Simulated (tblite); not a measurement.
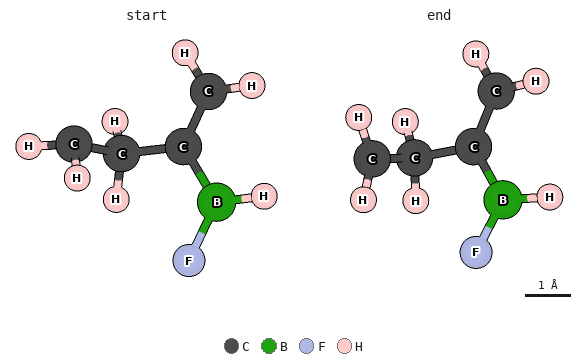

The structure of C₄H₇BF (multiplicity 2) before (left) and after (right) a relaxation, at one scale.

Style: ball-and-stick. Shown at a tilt.

Level of theory: tblite 0.8.0, GFN2-xTB geometry optimisation, gas phase. 

**Describe what moved and what it gained.**

After 136 geometry steps the energy has fallen by 61.1 kJ/mol. An H atom moves most after the best rigid fit: 1.33 Å. By element the largest moves are H 1.33 Å, C 0.36 Å, F 0.27 Å, B 0.18 Å. Near-neighbour distances that change, for instance: B–F 1.443 → 1.321 Å, C–C 1.521 → 1.469 Å, C–H 1.109 → 1.074 Å, C–H 1.114 → 1.089 Å. Among the angles between lasting bonds that change: C–C–H 109.9° → 119.6°, H–C–H 109.0° → 118.2°, C–C–H 111.4° → 120.4°.

Run time: the GFN2-xTB geometry optimisation behind this (13 atoms in its input) took 0.63 s on one thread of Arm Neoverse V1, with a peak memory of 0.18 GiB. The host was shared with other jobs.
